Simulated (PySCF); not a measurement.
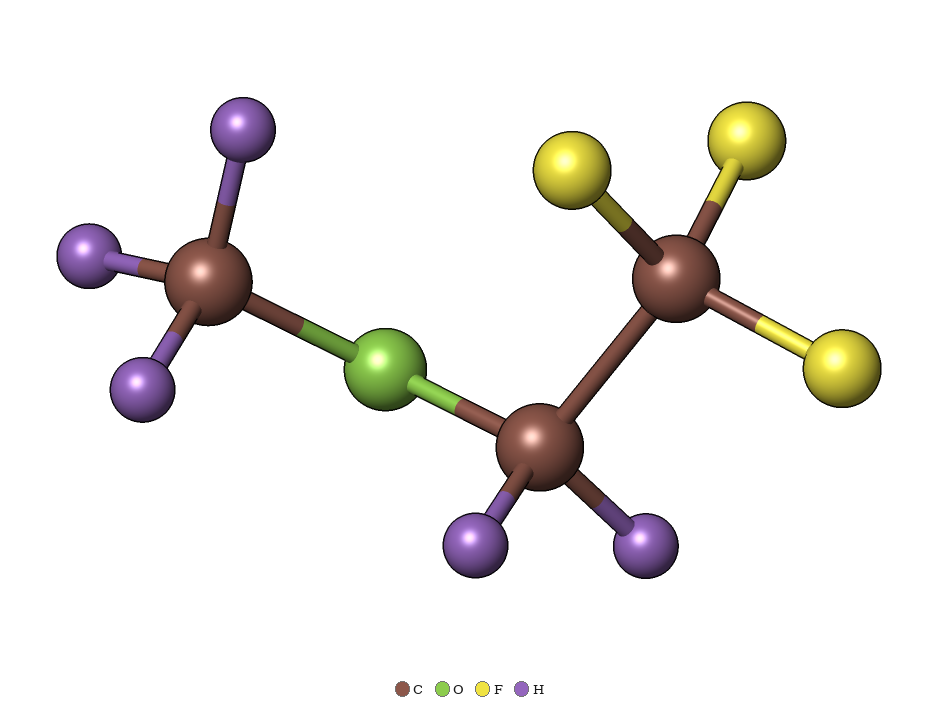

Source: calculation with PySCF.

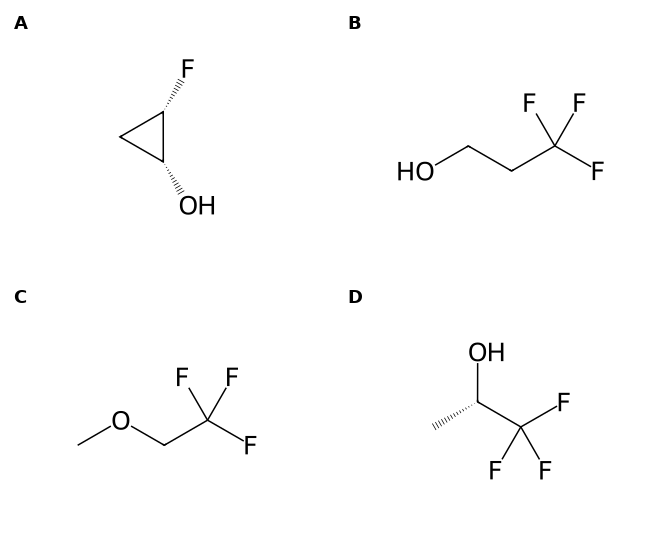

Question: The first picture shows one of the molecules drawn in the second. Which?

Answer: C, `COCC(F)(F)F`.

Run times: 3 timed runs behind this (inputs of 10 to 12 atoms) took 26 to 74 s of wall time each, on one thread (processor not recorded).
